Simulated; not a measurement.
**C2H3ClGaNO: density, localisation and related maps**

Input

```
crystal:
  periodic: [false, false, false]
  atoms:
    - {symbol: C, position_ang: [-0.649073, -1.399983, 1.002465]}
    - {symbol: Ga, position_ang: [0.459815, -0.181091, -0.016988]}
    - {symbol: Cl, position_ang: [2.550460, -0.471503, -0.375824]}
    - {symbol: N, position_ang: [-0.212866, 1.352849, -0.761311]}
    - {symbol: C, position_ang: [0.108781, 2.310780, -1.413294]}
    - {symbol: O, position_ang: [0.351812, 3.261131, -2.041096]}
    - {symbol: H, position_ang: [-0.927974, -0.929734, 1.947639]}
    - {symbol: H, position_ang: [-1.564427, -1.615511, 0.449310]}
    - {symbol: H, position_ang: [-0.116527, -2.326937, 1.209109]}
basis:
  gaussian: {orbitals: def2-TZVPP}
hamiltonian: {xc: pbe0, dispersion: d4}
output: {orbitals: {seedname: orbitals}}
```

Run with:

```sh
dft run in.yaml --threads 4 --pin off --events-out ev --progress --plain --max-ram 10444MiB
```

Geometry: PBE0-D4/def2-TZVP.

Theory: RKS PBE0-D4/def2-TZVPP.

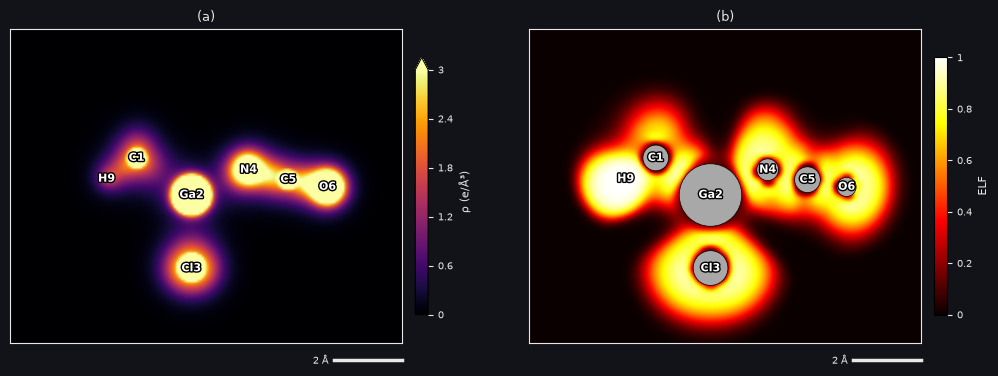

Figure 1. (a) electron density; (b) electron localisation function on the plane of atoms C1, Ga2 and Cl3. Grey discs cover the atomic cores in the ELF map.

Read the bonding off the picture.

- The section cuts through C, Ga, Cl, N, O and H sites.
- C–O (1.16 Å): the density is about 3.7 e/Å³ at the midpoint; the ELF peaks at about 0.85 between the atoms: a short, multiple covalent bond.
- C–N (1.20 Å): ρ at the midpoint is about 3.2 e/Å³; the ELF peaks at about 0.85 between the atoms: a multiple bond.
- Ga–N (1.83 Å): ρ is about 0.85 e/Å³ halfway; the ELF peaks at about 0.85 in the valence shell of N, 0.6 Å from its nucleus, and is about 0.25 at the midpoint.
- C–Ga (1.94 Å): ρ is about 0.82 e/Å³ halfway; the ELF peaks at about 0.90 in the valence shell of C, 0.7 Å from its nucleus, and is about 0.55 at the midpoint.
- Ga–Cl (2.14 Å): ρ is about 0.73 e/Å³ halfway; the ELF peaks at about 0.85 in the valence shell of Cl, 0.9 Å from its nucleus, and is about 0.55 at the midpoint.
- The ELF also peaks beside Cl3, O6 and N4, away from the bonds: lone-pair regions.

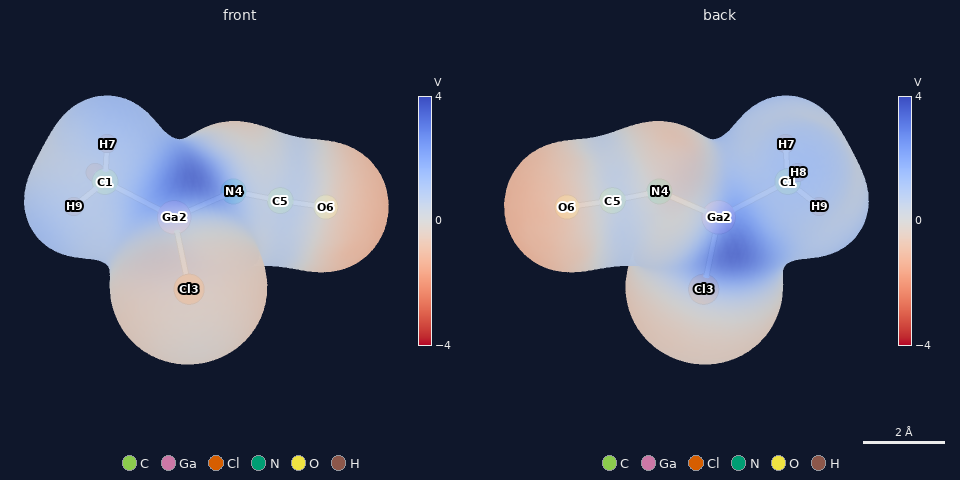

Figure 2. The molecular electrostatic potential painted on the density surface at 0.002 e/bohr³, seen from the front and from behind; red is negative and blue positive.

Where is the surface potential most negative and most positive?

The most negative region (about −1.1 V) lies over O6, the most positive (about +3.3 V) over Ga2. O6 is a likely acceptor of a hydrogen bond.

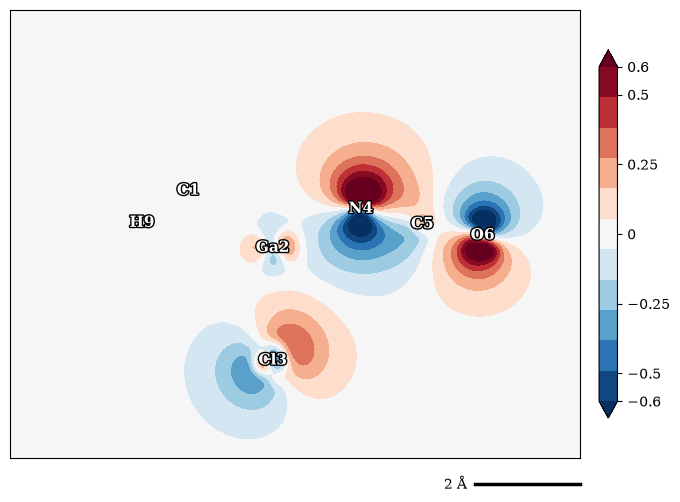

Figure 3. One frontier orbital on the plane of atoms Cl3, Ga2 and N4 (values in Å⁻³ᐟ²; the overall sign is arbitrary).

Which orbital is it: HOMO or LUMO?

The HOMO, at −8.62 eV. It lies mainly on N4 (about 40 %), O6 (about 25 %), Cl3 (about 20 %) and C5 (about 10 %); largely a combination of lone pairs on N4, O6 and Cl3.

Timing: the PBE0-D4/def2-TZVPP single point behind this (9 atoms in its input) took 3.9 s (wall time) on 4 threads of Arm Neoverse V1. The host was shared with other jobs. The program was a development build.
